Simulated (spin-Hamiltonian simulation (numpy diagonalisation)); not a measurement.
# EPR of a nitrogen-centred radical as the crystal turns

Each point is a computed resonance of a nitrogen-centred radical at 9.5 GHz for one direction of the field in the zx plane. Spin S = 1/2; g = 2.0082, 2.0044 and 2.0022 along x, y and z; A⊥(¹⁴N) = 23.2 MHz and A∥(¹⁴N) = 103 MHz.

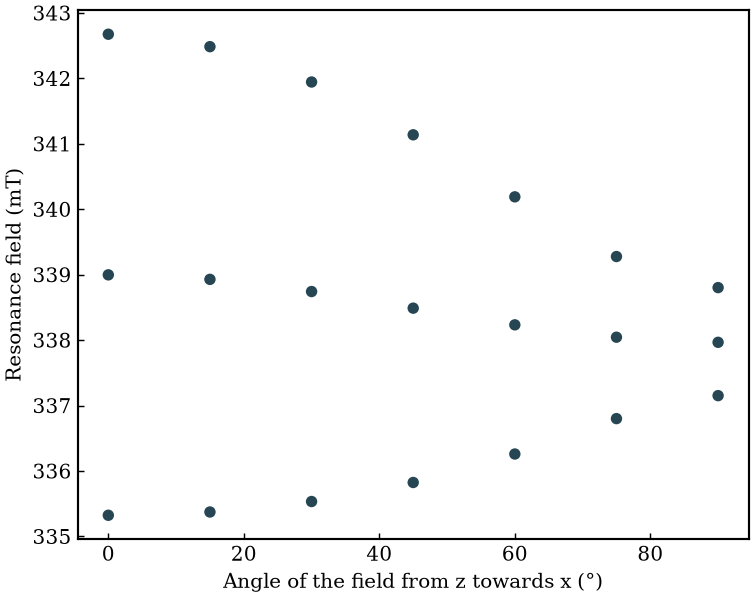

The ¹⁴N nucleus, with spin 1, splits the resonance into three. With the field along z the lines run from 335.3 to 342.7 mT, so |A| = g μ_B ΔB/h = 103 MHz for a mean step of 3.68 mT. With the field along x the lines run from 337.2 to 338.8 mT, so |A| = g μ_B ΔB/h = 23.2 MHz for a mean step of 0.83 mT.
